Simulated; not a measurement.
# CdO monolayer: modes against uniaxial strain along a, the zigzag direction, with the width clamped, part 3 of 3

Aim: how do the optical modes of CdO monolayer shift and split under this strain?

DFT LDA, scalar-relativistic, plane waves, PAW; PAW set soft_1.

So far, highest optical mode at the zone centre (no LO-TO term) (cm⁻¹): step 4 (zone-centre response at rest) 454; step 6 (strain 5 %) 408.

## 7. Relaxation of a member: uniaxial strain of -3 % along a, the zigzag direction, with the width clamped (continued)

Step by step:

```tsv
step	energy less that of the first step (eV)	largest force component (eV/Å)
1	0.0000	0.1840
2	-0.0009	0.1031
3	-0.0013	0.0037
4	-0.0013	0.0037
5	-0.0013	0.0000
```

Forces are held to the 4 operations that the run works with; a distortion that breaks them can't arise in this run.

Final coordinates:

```cif
data_structure
_symmetry_space_group_name_H-M 'P 1'
_symmetry_Int_Tables_number 1
_cell_length_a 3.4659
_cell_length_b 3.5466
_cell_length_c 23.8000
_cell_angle_alpha 90.000
_cell_angle_beta 90.000
_cell_angle_gamma 119.250
_cell_volume 255.25
loop_
_atom_site_label
_atom_site_type_symbol
_atom_site_fract_x
_atom_site_fract_y
_atom_site_fract_z
_atom_site_occupancy
Cd1 Cd 0.33658 0.67317 0.42017 1
O2 O 0.66342 0.32683 0.42017 1
```

Numbers from this step:

```
gap on the k-mesh : 0.5554 eV
area per atom     : 5.362 Å²
```

The largest force component left is 0.047 meV/Å.

## 8. Zone-centre modes of the member: uniaxial strain of -3 % along a, the zigzag direction, with the width clamped

The zone-centre modes follow for uniaxial strain of -3 % along a, the zigzag direction, with the width clamped.

File input.yaml:

```yaml
crystal:
  lattice:
    - [3.4658764477, 0.0, 0.0]
    - [-1.7329382239, 3.0943680928, 0.0]
    - [0.0, 0.0, 23.8]
  atoms:
    - { symbol: Cd, position: [0.336584605, 0.6731692099, 0.4201680672] }
    - { symbol: O, position: [0.663415395, 0.3268307901, 0.4201680672] }
  periodic: [true, true, false]
kpoints:
  mp_grid: { grid: [9, 9, 1] }
hamiltonian:
  xc: lda
  pseudopotentials: { kind: paw, paw: { folder: soft_1 }, xc_functional: pbe }
scf:
  occupations: { method: fixed }
output:
  eigenvalues: true
phonons:
  method: dfpt
```

The run is started by

```
dft run input.yaml --threads 4 --pin off --max-ram 16384MiB --backend cpu --events-out ev --progress --plain --runs-dir out
```

Numbers of over 12 decimals in the logs are rounded to 6 here.

The program printed:

```text
[...]
Crystal: 2 atoms, lattice volume = 255.248 Å³
Basis set: ecut = 420 eV, 4965 PW (Γ), exchange–correlation on 48×48×320 points (8 copies of the dense FFT grid, shifted against one another)
Bands: 17, of which v1, the nominal top of the filled ones, is band 13 counted from 1 (12 counted from 0)
Symmetry: 4 space group operations
[...]
k-point 2: bands = [... 9 lower, -11.4868, -7.0537, -6.9682, -5.7640, -2.6781, -0.7282 (-0.7282°), 0.7779, 1.1282]
  k-point 24: bands = [... 9 lower, -11.2760, -8.2975, -7.4124, -6.2961, -0.6480, 0.1739, 2.4786, 2.7149]
  ° read free of the cell's end (the report's vacuum.weakly_bound_levels)
[...]
ASR residual: 1.821e-4 → 0.000e0 eV/Å²; symmetrization residual: 7.596e-6 eV/Å²
[...]
ASR residual per site (eV/Å²): 6.49e-5 1.82e-4
  Γ frequencies (cm⁻¹): 0.00 0.00 0.00 161.27 466.94 524.60
[...]
[key lines of the parts left out:]
SCF converged after 12 iterations
Free energy (F): -8671.830290 eV
Fermi energy:    -4.949645 eV
```

It took 21 s on 4 threads of Arm Neoverse V1, shared host; peak memory 0.69 GiB; 78 s of CPU time.

This step gave:

- gap on the k-mesh: 0.5553 eV
- sum-rule residual before enforcement: 1.82e-4 eV/Å²
- highest optical mode at the zone centre (no LO-TO term): 524.6 cm⁻¹
- lowest optical zone-centre mode: 161.3 cm⁻¹

Without the LO-TO term. Patterns of degenerate modes are one choice out of their space. The modes at Γ (shares of kinetic energy by element, %):

```tsv
mode	frequency (cm⁻¹)	symmetry	Cd %	O %
1	0.0	acoustic	88	12
2	0.0	acoustic	88	12
3	0.0	acoustic	88	12
4	161.3	B1	12	88
5	466.9	B2	12	88
6	524.6	A1	12	88
```

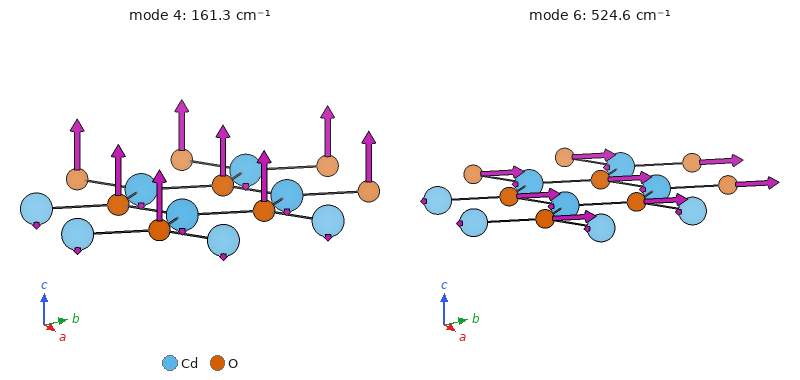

Displacement patterns of modes 4 and 6 at Γ; arrows are exaggerated. 2×2×1 cells are drawn. Some periodic images of atoms are drawn too.

The lowest optical mode is real, 161 cm⁻¹, and the highest lies at 524.6 cm⁻¹.

Between step 4 and this run (strain -3 %) the value for the highest optical mode at the zone centre (no LO-TO term) moves from 454 cm⁻¹ to 525 cm⁻¹ (+16 %).

## 9. The series together

The members are set side by side, also those not shown above.

Energies are extrapolated to zero smearing, and E0 is that at rest; the cell is clamped and the atoms are relaxed. State of the crystal along the series:

```tsv
strain (%)	E - E0 (meV/atom)	gap on mesh (eV)
-3	11.31	0.5554
-2	5.009	0.6006
-1	1.248	0.6466
0	0	0.6929
1	1.264	0.674
2	4.957	0.6576
3	11.06	0.6432
4	19.5	0.6297
5	30.27	0.6163
```

Optical modes are counted from below at rest and tracked from member to member by their patterns, and modes that stay within 0.3 cm⁻¹ of each other stand once; labels, where given, are those at rest, then, where named, those of the strained cell; the cell is clamped and the atoms are relaxed. Optical modes along the series:

```tsv
strain (%)	optical mode 1 A2'' (cm⁻¹)	optical mode 2 E' to A1 single part (cm⁻¹)	optical mode 3 E' single part (cm⁻¹)
-3	161.3	524.6	466.9
-2	170.3	500	463.7
-1	178.3	476.5	459.3
0	185.5	453.9	453.9
1	192	432.6	447.3
2	197.8	412.6	439.4
3	203	394.1	430.3
4	207.6	377.1	419.8
5	211.7	361.7	407.9
```

Value and slope at zero strain of a cubic (a lower polynomial where under five rows exist) through the rows within 2 % of rest. Slopes at rest:

```tsv
mode	frequency (cm⁻¹)	shift per percent of strain (cm⁻¹)
optical mode 1 A2''	185.5	6.83
optical mode 2 E' to A1 single part	453.9	-21.96
optical mode 3 E' single part	453.9	-5.97
```

## 10. Outcome

```
members                                                          : 9
highest optical mode at the zone centre (no LO-TO term), at rest : 453.9 cm⁻¹
optical mode 1 A2'', shift per percent                           : 6.83 cm⁻¹
optical mode 2 E' to A1 single part, shift per percent           : -21.96 cm⁻¹
optical mode 3 E' single part, shift per percent                 : -5.97 cm⁻¹
```

**Reading.** The strain lowers the symmetry: the level at 453.9 cm⁻¹ splits, into 361.7 and 407.9 cm⁻¹ at +5 %. Within 2 % of rest optical mode 3 E' single part bends away from a straight line, so a single slope holds only near rest. The fastest shift in the table of slopes is -22.0 cm⁻¹ for each percent (optical mode 2 E' to A1 single part). The width is clamped, so the contraction across the strain that a free sheet shows is left out. These are harmonic frequencies at zero temperature: anharmonic shifts, linewidths and thermal expansion are left out. The starting cell was built on a prototype and not taken from a measurement. The PAW files were made for PBE; the program adapts parts of them to the functional of the run, but their partial waves stay those of PBE, an approximation that was not tested in this session. Only the zone centre was solved, so an instability at another wavevector cannot show here. In a sheet the LO-TO splitting vanishes at the zone centre, so no such term is missing here.

[Logs are printed without paths, hosts, clocks, repeated set-up lines and the standing remarks that a program may print on its own settings, such as how far it seeks lower states.]

[Hosts, paths, dates, database ids (printed as entryN), source tags and the programs' standing remarks are cut or masked in the printed files.]
